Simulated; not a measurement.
## Molecular dynamics of AlGeH3Cl3OF (part 1 of 4)

The run: molecular dynamics of AlGeH3Cl3OF. Method and program: RKS PBE/def2-SVP.

It belongs to a series of runs on one base structure; here: dynamics from the highest image of the converged band.

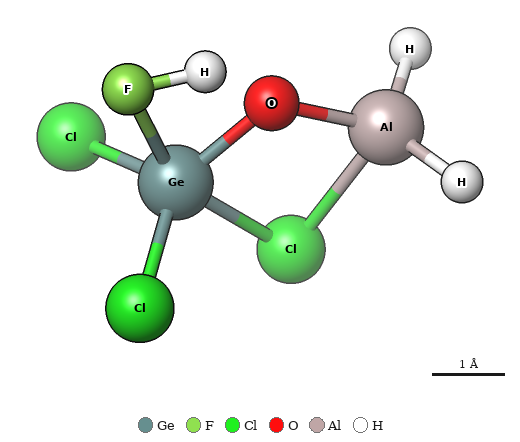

*The starting structure (ball-and-stick view, seen at a tilt). Sticks mark near contacts.*

Bond lengths as drawn: Al–Cl 2.42 Å, Al–H 1.59 Å, Al–O 1.86 Å, Cl–Ge 2.14 to 2.37 Å, F–Ge 2.08 Å, F–H 1.12 Å and Ge–O 1.81 Å.

## Input file
```yaml
crystal:
  periodic: [false, false, false]
  atoms:
    - { symbol: Ge, position_ang: [-0.364425, 0.147263, -0.034619] }
    - { symbol: F, position_ang: [-0.196356, 0.681031, 1.97024] }
    - { symbol: Cl, position_ang: [1.461509, -0.967052, -0.055089] }
    - { symbol: Cl, position_ang: [-0.225382, 2.165711, -0.731152] }
    - { symbol: Cl, position_ang: [-1.435858, -0.827093, -1.914914] }
    - { symbol: O, position_ang: [-1.803345, -0.43822, 0.897376] }
    - { symbol: Al, position_ang: [-3.044692, -1.312648, -0.169015] }
    - { symbol: H, position_ang: [-3.033689, -2.891138, 0.036296] }
    - { symbol: H, position_ang: [-4.331564, -0.424334, -0.468603] }
    - { symbol: H, position_ang: [-1.163997, 0.12828, 1.862477] }
basis:
  gaussian: { orbitals: def2-SVP }
hamiltonian:
  xc: pbe
md:
  timestep: 0.5
  n_steps: 200
  ensemble: nve
  temperature: 300.0
  initial_velocities: maxwell_boltzmann
  seed: 8559
```

Machine: 4 threads of Arm Neoverse V1, 24 GiB of memory available, shared host.

Launch command:
```bash
dft run input.yaml --threads 4 --pin off --max-ram 5120MiB --backend cpu --events-out ev --progress --plain --runs-dir out
```

## What the program printed
```
Engine: dft, aarch64-unknown-linux-gnu
Functional definition: PBE
  parameter kappa = 0.804
  parameter beta = 0.06672455060314922
  exchange = pbe_x(kappa = kappa, mu = beta*pi^2/3)
  correlation = pbe_c(beta = beta)
1594 factors; their error is unknown
mean field evaluation 1: about -105436.6148 eV, gradient 6.6e1 eV
mean field evaluation 2: about -105381.0828 eV, gradient 1.7e2 eV
mean field evaluation 4: about -105443.6055 eV, gradient 1.9e1 eV
mean field evaluation 8: about -105444.1976 eV, gradient 1.2e-1 eV
mean field evaluation 16: about -105444.0957 eV, gradient 1.2e-3 eV
mean field -105444.09568308 eV, -3874.9990437779 hartree, gradient 5.4e-5 eV, S^2 0.000000; 0 other end points of the search recorded, 0 dependent functions left out
the calculation of the forces begins
reference -105444.09572559 eV, -3874.9990453402 hartree; 58, 58 occupied and 89, 89 virtual orbitals, 1594 factors
md step     0: t =     0.00 fs  T =   300.0 K  F+E_penalty+E_count = -105444.09568308 eV  E_kin = 0.310224 eV  conserved = -105443.78545908 eV  (30 SCF iters)
these checks for a lower state are left out or cut short: starts, cluster_reference, orbital_swaps, neighbouring_geometries, increment
1594 factors; their error is unknown
mean field -105444.09187206 eV, -3874.9989037258 hartree, gradient 1.8e-5 eV, S^2 0.000000; 0 other end points of the search recorded, 0 dependent functions left out
the calculation of the forces begins
reference -105444.09191457 eV, -3874.9989052878 hartree; 58, 58 occupied and 89, 89 virtual orbitals, 1594 factors
md step     1: t =     0.50 fs  T =   296.3 K  F+E_penalty+E_count = -105444.09187206 eV  E_kin = 0.306428 eV  conserved = -105443.78544405 eV  (31 SCF iters)
[... from here on the SCF iterations and repeated set-up lines of each step are left out, up to the last step ...]
md step     2: t =     1.00 fs  T =   285.7 K  F+E_penalty+E_count = -105444.08082843 eV  E_kin = 0.295455 eV  conserved = -105443.78537380 eV  (31 SCF iters)
md step     3: t =     1.50 fs  T =   269.3 K  F+E_penalty+E_count = -105444.06370063 eV  E_kin = 0.278446 eV  conserved = -105443.78525503 eV  (31 SCF iters)
md step     4: t =     2.00 fs  T =   248.8 K  F+E_penalty+E_count = -105444.04238949 eV  E_kin = 0.257287 eV  conserved = -105443.78510239 eV  (31 SCF iters)
md step     5: t =     2.50 fs  T =   226.7 K  F+E_penalty+E_count = -105444.01931785 eV  E_kin = 0.234381 eV  conserved = -105443.78493663 eV  (31 SCF iters)
md step     6: t =     3.00 fs  T =   205.3 K  F+E_penalty+E_count = -105443.99710576 eV  E_kin = 0.212324 eV  conserved = -105443.78478152 eV  (31 SCF iters)
md step     7: t =     3.50 fs  T =   187.2 K  F+E_penalty+E_count = -105443.97820030 eV  E_kin = 0.193540 eV  conserved = -105443.78466008 eV  (31 SCF iters)
md step     8: t =     4.00 fs  T =   174.0 K  F+E_penalty+E_count = -105443.96452057 eV  E_kin = 0.179932 eV  conserved = -105443.78458885 eV  (31 SCF iters)
md step     9: t =     4.50 fs  T =   166.9 K  F+E_penalty+E_count = -105443.95718923 eV  E_kin = 0.172612 eV  conserved = -105443.78457734 eV  (31 SCF iters)
md step    10: t =     5.00 fs  T =   166.1 K  F+E_penalty+E_count = -105443.95639099 eV  E_kin = 0.171767 eV  conserved = -105443.78462425 eV  (31 SCF iters)
md step    11: t =     5.50 fs  T =   170.8 K  F+E_penalty+E_count = -105443.96138810 eV  E_kin = 0.176669 eV  conserved = -105443.78471951 eV  (32 SCF iters)
md step    12: t =     6.00 fs  T =   179.7 K  F+E_penalty+E_count = -105443.97067490 eV  E_kin = 0.185828 eV  conserved = -105443.78484652 eV  (31 SCF iters)
md step    13: t =     6.50 fs  T =   190.7 K  F+E_penalty+E_count = -105443.98223558 eV  E_kin = 0.197250 eV  conserved = -105443.78498564 eV  (31 SCF iters)
md step    14: t =     7.00 fs  T =   201.9 K  F+E_penalty+E_count = -105443.99385317 eV  E_kin = 0.208736 eV  conserved = -105443.78511711 eV  (31 SCF iters)
md step    15: t =     7.50 fs  T =   211.0 K  F+E_penalty+E_count = -105444.00342086 eV  E_kin = 0.218197 eV  conserved = -105443.78522401 eV  (31 SCF iters)
md step    16: t =     8.00 fs  T =   216.5 K  F+E_penalty+E_count = -105444.00921234 eV  E_kin = 0.223918 eV  conserved = -105443.78529393 eV  (31 SCF iters)
md step    17: t =     8.50 fs  T =   217.4 K  F+E_penalty+E_count = -105444.01008192 eV  E_kin = 0.224762 eV  conserved = -105443.78531978 eV  (31 SCF iters)
md step    18: t =     9.00 fs  T =   213.0 K  F+E_penalty+E_count = -105444.00557735 eV  E_kin = 0.220277 eV  conserved = -105443.78530075 eV  (31 SCF iters)
md step    19: t =     9.50 fs  T =   203.8 K  F+E_penalty+E_count = -105443.99595822 eV  E_kin = 0.210717 eV  conserved = -105443.78524142 eV  (30 SCF iters)
md step    20: t =    10.00 fs  T =   190.5 K  F+E_penalty+E_count = -105443.98212730 eV  E_kin = 0.196977 eV  conserved = -105443.78515062 eV  (30 SCF iters)
md step    21: t =    10.50 fs  T =   174.5 K  F+E_penalty+E_count = -105443.96549204 eV  E_kin = 0.180452 eV  conserved = -105443.78504035 eV  (31 SCF iters)
md step    22: t =    11.00 fs  T =   157.5 K  F+E_penalty+E_count = -105443.94777942 eV  E_kin = 0.162855 eV  conserved = -105443.78492427 eV  (31 SCF iters)
md step    23: t =    11.50 fs  T =   141.2 K  F+E_penalty+E_count = -105443.93082890 eV  E_kin = 0.146016 eV  conserved = -105443.78481325 eV  (31 SCF iters)
md step    24: t =    12.00 fs  T =   127.3 K  F+E_penalty+E_count = -105443.91639779 eV  E_kin = 0.131679 eV  conserved = -105443.78471899 eV  (31 SCF iters)
md step    25: t =    12.50 fs  T =   117.3 K  F+E_penalty+E_count = -105443.90598252 eV  E_kin = 0.121332 eV  conserved = -105443.78465018 eV  (31 SCF iters)
md step    26: t =    13.00 fs  T =   112.2 K  F+E_penalty+E_count = -105443.90067925 eV  E_kin = 0.116067 eV  conserved = -105443.78461264 eV  (30 SCF iters)
md step    27: t =    13.50 fs  T =   112.6 K  F+E_penalty+E_count = -105443.90108519 eV  E_kin = 0.116475 eV  conserved = -105443.78461000 eV  (31 SCF iters)
md step    28: t =    14.00 fs  T =   118.6 K  F+E_penalty+E_count = -105443.90724050 eV  E_kin = 0.122597 eV  conserved = -105443.78464341 eV  (31 SCF iters)
md step    29: t =    14.50 fs  T =   129.5 K  F+E_penalty+E_count = -105443.91861001 eV  E_kin = 0.133899 eV  conserved = -105443.78471135 eV  (31 SCF iters)
md step    30: t =    15.00 fs  T =   144.4 K  F+E_penalty+E_count = -105443.93410531 eV  E_kin = 0.149294 eV  conserved = -105443.78481176 eV  (31 SCF iters)
md step    31: t =    15.50 fs  T =   161.7 K  F+E_penalty+E_count = -105443.95213834 eV  E_kin = 0.167200 eV  conserved = -105443.78493881 eV  (31 SCF iters)
md step    32: t =    16.00 fs  T =   179.5 K  F+E_penalty+E_count = -105443.97071730 eV  E_kin = 0.185633 eV  conserved = -105443.78508469 eV  (31 SCF iters)
md step    33: t =    16.50 fs  T =   195.7 K  F+E_penalty+E_count = -105443.98758271 eV  E_kin = 0.202344 eV  conserved = -105443.78523826 eV  (30 SCF iters)
md step    34: t =    17.00 fs  T =   207.9 K  F+E_penalty+E_count = -105444.00039779 eV  E_kin = 0.215014 eV  conserved = -105443.78538360 eV  (30 SCF iters)
md step    35: t =    17.50 fs  T =   214.2 K  F+E_penalty+E_count = -105444.00701163 eV  E_kin = 0.221513 eV  conserved = -105443.78549836 eV  (31 SCF iters)
md step    36: t =    18.00 fs  T =   213.0 K  F+E_penalty+E_count = -105444.00581314 eV  E_kin = 0.220259 eV  conserved = -105443.78555397 eV  (30 SCF iters)
md step    37: t =    18.50 fs  T =   203.7 K  F+E_penalty+E_count = -105443.99616791 eV  E_kin = 0.210648 eV  conserved = -105443.78551949 eV  (30 SCF iters)
md step    38: t =    19.00 fs  T =   187.1 K  F+E_penalty+E_count = -105443.97886636 eV  E_kin = 0.193493 eV  conserved = -105443.78537368 eV  (30 SCF iters)
md step    39: t =    19.50 fs  T =   165.6 K  F+E_penalty+E_count = -105443.95640070 eV  E_kin = 0.171276 eV  conserved = -105443.78512427 eV  (30 SCF iters)
md step    40: t =    20.00 fs  T =   143.1 K  F+E_penalty+E_count = -105443.93279166 eV  E_kin = 0.147967 eV  conserved = -105443.78482450 eV  (30 SCF iters)
md step    41: t =    20.50 fs  T =   123.9 K  F+E_penalty+E_count = -105443.91274102 eV  E_kin = 0.128173 eV  conserved = -105443.78456794 eV  (31 SCF iters)
md step    42: t =    21.00 fs  T =   112.0 K  F+E_penalty+E_count = -105443.90021653 eV  E_kin = 0.115767 eV  conserved = -105443.78444905 eV  (30 SCF iters)
md step    43: t =    21.50 fs  T =   108.8 K  F+E_penalty+E_count = -105443.89705382 eV  E_kin = 0.112545 eV  conserved = -105443.78450860 eV  (30 SCF iters)
md step    44: t =    22.00 fs  T =   113.8 K  F+E_penalty+E_count = -105443.90235232 eV  E_kin = 0.117644 eV  conserved = -105443.78470845 eV  (31 SCF iters)
md step    45: t =    22.50 fs  T =   123.8 K  F+E_penalty+E_count = -105443.91302249 eV  E_kin = 0.128064 eV  conserved = -105443.78495875 eV  (31 SCF iters)
md step    46: t =    23.00 fs  T =   135.3 K  F+E_penalty+E_count = -105443.92510719 eV  E_kin = 0.139935 eV  conserved = -105443.78517196 eV  (31 SCF iters)
md step    47: t =    23.50 fs  T =   144.9 K  F+E_penalty+E_count = -105443.93510828 eV  E_kin = 0.149808 eV  conserved = -105443.78530026 eV  (30 SCF iters)
md step    48: t =    24.00 fs  T =   150.3 K  F+E_penalty+E_count = -105443.94076169 eV  E_kin = 0.155423 eV  conserved = -105443.78533824 eV  (31 SCF iters)
md step    49: t =    24.50 fs  T =   150.7 K  F+E_penalty+E_count = -105443.94118216 eV  E_kin = 0.155876 eV  conserved = -105443.78530617 eV  (31 SCF iters)
md step    50: t =    25.00 fs  T =   146.4 K  F+E_penalty+E_count = -105443.93660756 eV  E_kin = 0.151377 eV  conserved = -105443.78523057 eV  (31 SCF iters)
md step    51: t =    25.50 fs  T =   138.2 K  F+E_penalty+E_count = -105443.92801733 eV  E_kin = 0.142884 eV  conserved = -105443.78513361 eV  (31 SCF iters)
md step    52: t =    26.00 fs  T =   127.4 K  F+E_penalty+E_count = -105443.91679048 eV  E_kin = 0.131760 eV  conserved = -105443.78503077 eV  (31 SCF iters)
md step    53: t =    26.50 fs  T =   115.6 K  F+E_penalty+E_count = -105443.90445565 eV  E_kin = 0.119524 eV  conserved = -105443.78493191 eV  (32 SCF iters)
md step    54: t =    27.00 fs  T =   104.1 K  F+E_penalty+E_count = -105443.89252469 eV  E_kin = 0.107682 eV  conserved = -105443.78484274 eV  (32 SCF iters)
md step    55: t =    27.50 fs  T =    94.4 K  F+E_penalty+E_count = -105443.88238479 eV  E_kin = 0.097617 eV  conserved = -105443.78476743 eV  (33 SCF iters)
md step    56: t =    28.00 fs  T =    87.5 K  F+E_penalty+E_count = -105443.87522262 eV  E_kin = 0.090513 eV  conserved = -105443.78470914 eV  (33 SCF iters)
md step    57: t =    28.50 fs  T =    84.4 K  F+E_penalty+E_count = -105443.87196662 eV  E_kin = 0.087297 eV  conserved = -105443.78467001 eV  (33 SCF iters)
md step    58: t =    29.00 fs  T =    85.7 K  F+E_penalty+E_count = -105443.87324117 eV  E_kin = 0.088589 eV  conserved = -105443.78465242 eV  (33 SCF iters)
md step    59: t =    29.50 fs  T =    91.5 K  F+E_penalty+E_count = -105443.87932584 eV  E_kin = 0.094667 eV  conserved = -105443.78465855 eV  (30 SCF iters)
md step    60: t =    30.00 fs  T =   102.0 K  F+E_penalty+E_count = -105443.89011989 eV  E_kin = 0.105429 eV  conserved = -105443.78469064 eV  (32 SCF iters)
md step    61: t =    30.50 fs  T =   116.4 K  F+E_penalty+E_count = -105443.90510985 eV  E_kin = 0.120359 eV  conserved = -105443.78475101 eV  (32 SCF iters)
md step    62: t =    31.00 fs  T =   133.9 K  F+E_penalty+E_count = -105443.92334069 eV  E_kin = 0.138499 eV  conserved = -105443.78484175 eV  (31 SCF iters)
md step    63: t =    31.50 fs  T =   153.2 K  F+E_penalty+E_count = -105443.94339543 eV  E_kin = 0.158432 eV  conserved = -105443.78496386 eV  (32 SCF iters)
md step    64: t =    32.00 fs  T =   172.4 K  F+E_penalty+E_count = -105443.96339876 eV  E_kin = 0.178284 eV  conserved = -105443.78511523 eV  (31 SCF iters)
md step    65: t =    32.50 fs  T =   189.3 K  F+E_penalty+E_count = -105443.98107805 eV  E_kin = 0.195793 eV  conserved = -105443.78528534 eV  (32 SCF iters)
md step    66: t =    33.00 fs  T =   201.6 K  F+E_penalty+E_count = -105443.99394843 eV  E_kin = 0.208498 eV  conserved = -105443.78545074 eV  (31 SCF iters)
md step    67: t =    33.50 fs  T =   207.1 K  F+E_penalty+E_count = -105443.99970247 eV  E_kin = 0.214134 eV  conserved = -105443.78556847 eV  (30 SCF iters)
md step    68: t =    34.00 fs  T =   204.3 K  F+E_penalty+E_count = -105443.99687394 eV  E_kin = 0.211295 eV  conserved = -105443.78557924 eV  (31 SCF iters)
md step    69: t =    34.50 fs  T =   193.7 K  F+E_penalty+E_count = -105443.98570562 eV  E_kin = 0.200276 eV  conserved = -105443.78542990 eV  (30 SCF iters)
md step    70: t =    35.00 fs  T =   177.7 K  F+E_penalty+E_count = -105443.96886717 eV  E_kin = 0.183748 eV  conserved = -105443.78511868 eV  (31 SCF iters)
md step    71: t =    35.50 fs  T =   161.1 K  F+E_penalty+E_count = -105443.95136541 eV  E_kin = 0.166627 eV  conserved = -105443.78473845 eV  (31 SCF iters)
md step    72: t =    36.00 fs  T =   149.5 K  F+E_penalty+E_count = -105443.93907727 eV  E_kin = 0.154616 eV  conserved = -105443.78446163 eV  (31 SCF iters)
md step    73: t =    36.50 fs  T =   146.8 K  F+E_penalty+E_count = -105443.93619434 eV  E_kin = 0.151755 eV  conserved = -105443.78443982 eV  (30 SCF iters)
md step    74: t =    37.00 fs  T =   153.1 K  F+E_penalty+E_count = -105443.94303902 eV  E_kin = 0.158352 eV  conserved = -105443.78468663 eV  (30 SCF iters)
md step    75: t =    37.50 fs  T =   165.2 K  F+E_penalty+E_count = -105443.95587421 eV  E_kin = 0.170809 eV  conserved = -105443.78506524 eV  (30 SCF iters)
md step    76: t =    38.00 fs  T =   177.4 K  F+E_penalty+E_count = -105443.96888246 eV  E_kin = 0.183488 eV  conserved = -105443.78539407 eV  (31 SCF iters)
md step    77: t =    38.50 fs  T =   185.0 K  F+E_penalty+E_count = -105443.97685014 eV  E_kin = 0.191290 eV  conserved = -105443.78556009 eV  (31 SCF iters)
md step    78: t =    39.00 fs  T =   185.1 K  F+E_penalty+E_count = -105443.97692620 eV  E_kin = 0.191375 eV  conserved = -105443.78555090 eV  (31 SCF iters)
md step    79: t =    39.50 fs  T =   177.5 K  F+E_penalty+E_count = -105443.96892321 eV  E_kin = 0.183506 eV  conserved = -105443.78541753 eV  (31 SCF iters)
md step    80: t =    40.00 fs  T =   163.8 K  F+E_penalty+E_count = -105443.95463413 eV  E_kin = 0.169409 eV  conserved = -105443.78522529 eV  (31 SCF iters)
md step    81: t =    40.50 fs  T =   146.8 K  F+E_penalty+E_count = -105443.93687107 eV  E_kin = 0.151846 eV  conserved = -105443.78502549 eV  (31 SCF iters)
md step    82: t =    41.00 fs  T =   129.4 K  F+E_penalty+E_count = -105443.91866606 eV  E_kin = 0.133817 eV  conserved = -105443.78484882 eV  (31 SCF iters)
md step    83: t =    41.50 fs  T =   114.2 K  F+E_penalty+E_count = -105443.90275979 eV  E_kin = 0.118049 eV  conserved = -105443.78471108 eV  (31 SCF iters)
md step    84: t =    42.00 fs  T =   103.2 K  F+E_penalty+E_count = -105443.89132557 eV  E_kin = 0.106707 eV  conserved = -105443.78461840 eV  (32 SCF iters)
md step    85: t =    42.50 fs  T =    97.9 K  F+E_penalty+E_count = -105443.88584077 eV  E_kin = 0.101267 eV  conserved = -105443.78457335 eV  (32 SCF iters)
md step    86: t =    43.00 fs  T =    99.1 K  F+E_penalty+E_count = -105443.88702445 eV  E_kin = 0.102446 eV  conserved = -105443.78457836 eV  (24 SCF iters)
md step    87: t =    43.50 fs  T =   106.5 K  F+E_penalty+E_count = -105443.89479256 eV  E_kin = 0.110156 eV  conserved = -105443.78463652 eV  (32 SCF iters)
md step    88: t =    44.00 fs  T =   119.4 K  F+E_penalty+E_count = -105443.90821256 eV  E_kin = 0.123461 eV  conserved = -105443.78475204 eV  (31 SCF iters)
md step    89: t =    44.50 fs  T =   135.9 K  F+E_penalty+E_count = -105443.92546211 eV  E_kin = 0.140535 eV  conserved = -105443.78492662 eV  (31 SCF iters)
md step    90: t =    45.00 fs  T =   153.5 K  F+E_penalty+E_count = -105443.94383914 eV  E_kin = 0.158685 eV  conserved = -105443.78515376 eV  (32 SCF iters)
md step    91: t =    45.50 fs  T =   168.8 K  F+E_penalty+E_count = -105443.95991589 eV  E_kin = 0.174508 eV  conserved = -105443.78540792 eV  (31 SCF iters)
md step    92: t =    46.00 fs  T =   178.3 K  F+E_penalty+E_count = -105443.96999119 eV  E_kin = 0.184358 eV  conserved = -105443.78563293 eV  (30 SCF iters)
md step    93: t =    46.50 fs  T =   179.2 K  F+E_penalty+E_count = -105443.97100362 eV  E_kin = 0.185267 eV  conserved = -105443.78573674 eV  (29 SCF iters)
md step    94: t =    47.00 fs  T =   170.5 K  F+E_penalty+E_count = -105443.96192447 eV  E_kin = 0.176307 eV  conserved = -105443.78561730 eV  (29 SCF iters)
md step    95: t =    47.50 fs  T =   154.7 K  F+E_penalty+E_count = -105443.94519343 eV  E_kin = 0.159958 eV  conserved = -105443.78523499 eV  (31 SCF iters)
md step    96: t =    48.00 fs  T =   137.7 K  F+E_penalty+E_count = -105443.92711620 eV  E_kin = 0.142414 eV  conserved = -105443.78470212 eV  (30 SCF iters)
md step    97: t =    48.50 fs  T =   127.4 K  F+E_penalty+E_count = -105443.91600698 eV  E_kin = 0.131720 eV  conserved = -105443.78428683 eV  (31 SCF iters)
md step    98: t =    49.00 fs  T =   129.5 K  F+E_penalty+E_count = -105443.91818151 eV  E_kin = 0.133934 eV  conserved = -105443.78424784 eV  (31 SCF iters)
md step    99: t =    49.50 fs  T =   144.7 K  F+E_penalty+E_count = -105443.93422288 eV  E_kin = 0.149607 eV  conserved = -105443.78461587 eV  (30 SCF iters)
md step   100: t =    50.00 fs  T =   167.7 K  F+E_penalty+E_count = -105443.95854713 eV  E_kin = 0.173381 eV  conserved = -105443.78516588 eV  (30 SCF iters)
md step   101: t =    50.50 fs  T =   190.5 K  F+E_penalty+E_count = -105443.98264382 eV  E_kin = 0.197030 eV  conserved = -105443.78561399 eV  (31 SCF iters)
md step   102: t =    51.00 fs  T =   206.4 K  F+E_penalty+E_count = -105443.99927535 eV  E_kin = 0.213465 eV  conserved = -105443.78581058 eV  (30 SCF iters)
md step   103: t =    51.50 fs  T =   211.9 K  F+E_penalty+E_count = -105444.00485885 eV  E_kin = 0.219090 eV  conserved = -105443.78576837 eV  (30 SCF iters)
md step   104: t =    52.00 fs  T =   206.8 K  F+E_penalty+E_count = -105443.99947626 eV  E_kin = 0.213896 eV  conserved = -105443.78558063 eV  (30 SCF iters)
md step   105: t =    52.50 fs  T =   193.7 K  F+E_penalty+E_count = -105443.98559442 eV  E_kin = 0.200253 eV  conserved = -105443.78534118 eV  (30 SCF iters)
```

Timing: the PBE/def2-SVP dynamics run behind this (10 atoms in its input) took 7.9 min of wall time on 4 threads of Arm Neoverse V1. The machine was shared, and the program was a development build.
